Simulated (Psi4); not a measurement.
## Single-point calculation, with input and output: C₂H₆Si

System: C₂H₆Si.
Method: CAM-B3LYP/def2-SVP, RKS (Psi4 1.11).

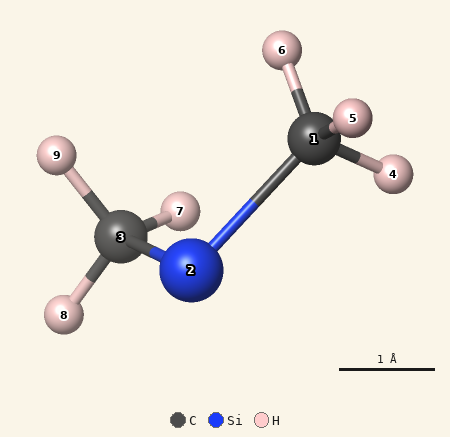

The structure (ball-and-stick view, seen at a tilt; atoms are numbered from 1 in the order of the input). Bond lengths as drawn: C–H 0.93 to 1.10 Å and C–Si 1.90 Å.

## Input (input.in)
```
memory 1.6 GB

molecule {
  C     -0.686014     1.028761    -0.767053
  Si     0.738186    -0.218239    -0.874553
  C      0.443286    -1.087939     0.784247
  H     -1.589314     0.461861    -1.043953
  H     -0.598314     1.856461    -1.472753
  H     -0.862114     1.418161     0.240847
  H     -0.455600    -1.193000     1.001000
  H      0.959286    -2.045139     0.875547
  H      0.870186    -0.415539     1.545347
  units angstrom
  symmetry c1
}

set globals {
  basis def2-SVP
}

energy('cam-b3lyp')
```

Hardware: 1 thread of Intel Xeon @ 2.50GHz (Skylake/Cascade Lake), 176 GiB of memory available, shared host.

Run as:
```bash
psi4 -n 1 input.in input.out
```

## Log
```
Psi4 1.11 release

   => Loading Basis Set <=

    Name: DEF2-SVP
    Role: ORBITAL
    Keyword: BASIS

         ---------------------------------------------------------
                                   SCF
                              RKS Reference
                        1 Threads,   1525 MiB Core
         ---------------------------------------------------------

  ==> Geometry <==

    Molecular point group: c1
    Full point group: C1

    Geometry (in Angstrom), charge = 0, multiplicity = 1:

       Center              X                  Y                   Z               Mass
    ------------   -----------------  -----------------  -----------------  -----------------
         C           -0.962632121009     1.144788054686    -0.368838065497    12.000000000000
         SI           0.461567878991    -0.102211945314    -0.476338065497    27.976926534650
         C            0.166667878991    -0.971911945314     1.182461934503    12.000000000000
         H           -1.865932121009     0.577888054686    -0.645738065497     1.007825032230
         H           -0.874932121009     1.972488054686    -1.074538065497     1.007825032230
         H           -1.138732121009     1.534188054686     0.639061934503     1.007825032230
         H           -0.732218121009    -1.076972945314     1.399214934503     1.007825032230
         H            0.682667878991    -1.929111945314     1.273761934503     1.007825032230
         H            0.593567878991    -0.299511945314     1.943561934503     1.007825032230

  Running in c1 symmetry.

  Rotational constants: A =      0.57651  B =      0.23655  C =      0.17828 [cm^-1]
  Rotational constants: A =  17283.18939  B =   7091.66762  C =   5344.83755 [MHz]
  Nuclear repulsion =   98.417037832029948

  Charge       = 0
  Multiplicity = 1
  Electrons    = 32
  Nalpha       = 16
  Nbeta        = 16

  ==> Algorithm <==

  SCF Algorithm Type is DF.
  DIIS enabled.
  MOM disabled.
  Fractional occupation disabled.
  Guess Type is SAD.
  Energy threshold   = 1.00e-06
  Density threshold  = 1.00e-06
  Integral threshold = 1.00e-12

  ==> Primary Basis <==

  Basis Set: DEF2-SVP
    Blend: DEF2-SVP
    Number of shells: 38
    Number of basis functions: 76
    Number of Cartesian functions: 79
    Spherical Harmonics?: true
    Max angular momentum: 2

  ==> DFT Potential <==

   => LibXC <=

    Version 7.1.2

   => Composite Functional: CAM-B3LYP <=

    CAM-B3LYP Hyb-GGA Exchange-Correlation Functional

    Deriv               =              1
    GGA                 =           TRUE
    Meta                =          FALSE

    Exchange Hybrid     =           TRUE
    MP2 Hybrid          =          FALSE

   => Exchange Functionals <=

    0.3500         Becke 88 [omega = 0.3300]
    0.4600   Short-range recipe for B88 functional - erf [omega = 0.3300]

   => Exact (HF) Exchange <=

    0.4600            HF,LR [omega = 0.3300]
    0.1900               HF

   => Correlation Functionals <=

    0.1900   Vosko, Wilk & Nusair (VWN5)
    0.8100   Lee, Yang & Parr

   => LibXC Density Thresholds  <==

    XC_HYB_GGA_XC_CAM_B3LYP:  1.00E-14

   => Molecular Quadrature <=

    Radial Scheme          =       TREUTLER
    Pruning Scheme         =           NONE
    Nuclear Scheme         =       TREUTLER

    Blocking Scheme        =         OCTREE
    BS radius alpha        =              1
    Pruning alpha          =              1
    Radial Points          =             75
    Spherical Points       =            302
    Total Points           =         194131
    Total Blocks           =           1502
    Max Points             =            256
    Max Functions          =             76
    Weights Tolerance      =       1.00E-15

   => Loading Basis Set <=

    Name: (DEF2-SVP AUX)
    Role: JKFIT
    Keyword: DF_BASIS_SCF

  ==> Integral Setup <==

  DFHelper Memory: AOs need 0.052 GiB; user supplied 0.758 GiB.
  SCF_SUBTYPE=INCORE selected. In-core MEM_DF algorithm will be used.
  Using in-core AOs.

  ==> MemDFJK: Density-Fitted J/K Matrices <==

    J tasked:                   Yes
    K tasked:                   Yes
    wK tasked:                  Yes
    Omega:                3.300E-01
    Memory [MiB]:               776
    Algorithm:                 Core
    Schwarz Cutoff:           1E-12
    Mask sparsity (%):       0.6233
    Fitting Condition:        1E-10

   => Auxiliary Basis Set <=

  Basis Set: (DEF2-SVP AUX)
    Blend: DEF2-UNIVERSAL-JKFIT
    Number of shells: 124
    Number of basis functions: 386
    Number of Cartesian functions: 453
    Spherical Harmonics?: true
    Max angular momentum: 4

  Cached 100.0% of DFT collocation blocks in 0.359 [GiB].

  Minimum eigenvalue in the overlap matrix is 1.0032836746E-02.
  Reciprocal condition number of the overlap matrix is 1.7562375118E-03.
    Using symmetric orthogonalization.

  ==> Pre-Iterations <==

  SCF Guess: Superposition of Atomic Densities via on-the-fly atomic UHF (no occupation information).

   -------------------------
    Irrep   Nso     Nmo
   -------------------------
     A         76      76
   -------------------------
    Total      76      76
   -------------------------

  ==> Iterations <==

                           Total Energy        Delta E     RMS |[F,P]|

   @DF-RKS iter SAD:  -368.39445640873299   -3.68394e+02   0.00000e+00
   @DF-RKS iter   1:  -368.73367632159119   -3.39220e-01   1.00284e-02 ADIIS/DIIS
   @DF-RKS iter   2:  -368.78521655287091   -5.15402e-02   8.84304e-03 ADIIS/DIIS
   @DF-RKS iter   3:  -369.03733228950927   -2.52116e-01   3.85240e-04 ADIIS/DIIS
   @DF-RKS iter   4:  -369.03797054121009   -6.38252e-04   9.99862e-05 DIIS
   @DF-RKS iter   5:  -369.03801525311980   -4.47119e-05   3.23762e-05 DIIS
   @DF-RKS iter   6:  -369.03801902654141   -3.77342e-06   1.33503e-05 DIIS
   @DF-RKS iter   7:  -369.03801967517194   -6.48631e-07   1.95918e-06 DIIS
   @DF-RKS iter   8:  -369.03801970397086   -2.87989e-08   4.84987e-07 DIIS
  Energy and wave function converged.

  ==> Post-Iterations <==

   Electrons on quadrature grid:
      Ntotal   =   32.0000175452 ; deviation = 1.755e-05

    Orbital Energies [Eh]
    ---------------------

    Doubly Occupied:

       1A    -66.177217     2A    -10.237168     3A    -10.221707
       4A     -5.346875     5A     -3.714617     6A     -3.706416
       7A     -3.703097     8A     -0.794503     9A     -0.756271
      10A     -0.521726    11A     -0.493629    12A     -0.479180
      13A     -0.461471    14A     -0.453530    15A     -0.359901
      16A     -0.261822

    Virtual:

      17A     -0.029681    18A      0.095433    19A      0.104310
      20A      0.162128    21A      0.163709    22A      0.179892
      23A      0.190070    24A      0.210120    25A      0.216222
      26A      0.261071    27A      0.394617    28A      0.435499
      29A      0.442961    30A      0.472780    31A      0.478125
      32A      0.503899    33A      0.584463    34A      0.620770
      35A      0.639320    36A      0.675674    37A      0.679567
      38A      0.715431    39A      0.728697    40A      0.735110
      41A      0.751256    42A      0.757305    43A      0.760603
      44A      0.771005    45A      0.834654    46A      0.922285
      47A      0.953396    48A      1.029350    49A      1.292197
      50A      1.305508    51A      1.337263    52A      1.356052
      53A      1.607677    54A      1.649258    55A      1.821862
      56A      1.846442    57A      1.848878    58A      1.893105
      59A      1.902112    60A      1.943712    61A      2.022457
      62A      2.035693    63A      2.052816    64A      2.174688
      65A      2.319918    66A      2.382559    67A      2.493874
      68A      2.520603    69A      2.576585    70A      2.626835
      71A      2.749253    72A      2.830605    73A      2.986158
      74A      3.005258    75A      3.017984    76A      3.381844

    Final Occupation by Irrep:
              A
    DOCC [    16 ]
    NA   [    16 ]
    NB   [    16 ]

  @DF-RKS Final Energy:  -369.03801970397086

   => Energetics <=

    Nuclear Repulsion Energy =             98.4170378320299477
    One-Electron Energy =                -702.2231148100215705
    Two-Electron Energy =                 259.9808133020678156
    DFT Exchange-Correlation Energy =     -25.2127560280470071
    Empirical Dispersion Energy =           0.0000000000000000
    VV10 Nonlocal Energy =                  0.0000000000000000
    Total Energy =                       -369.0380197039708605

Computation Completed

Properties will be evaluated at   0.000000,   0.000000,   0.000000 [a0]

Properties computed using the SCF density matrix

 Multipole Moments:

 ------------------------------------------------------------------------------------
     Multipole            Electronic (a.u.)      Nuclear  (a.u.)        Total (a.u.)
 ------------------------------------------------------------------------------------

 L = 1.  Multiply by 2.5417464519 to convert [e a0] to [Debye]
 Dipole X            :          2.7389585           -3.1169405           -0.3779820
 Dipole Y            :         -0.6545267            0.7280297            0.0735030
 Dipole Z            :         -2.9172697            3.3038741            0.3866044
 Magnitude           :                                                    0.5456520

 ------------------------------------------------------------------------------------

	total time  =          8 seconds =       0.13 minutes

    Psi4 run time: 0:00:08.44
```

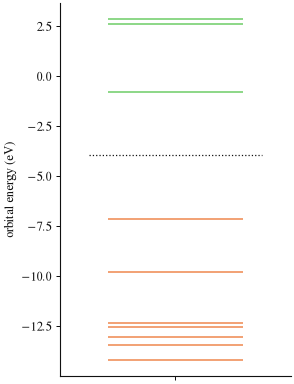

Orbital energies near the frontier; the dotted line parts filled from empty levels, and levels within 0.02 eV of each other stand side by side. Highest filled −7.12 eV, lowest empty −0.81 eV, 6.31 eV apart.

## Results in brief

- outcome: converged
- total energy: −369.038020 hartree
- basis functions: 76
- HOMO: −7.12 eV
- LUMO: −0.81 eV
- dipole moment: 1.39 D
- wall time: 10 s
- peak memory: 0.63 GiB
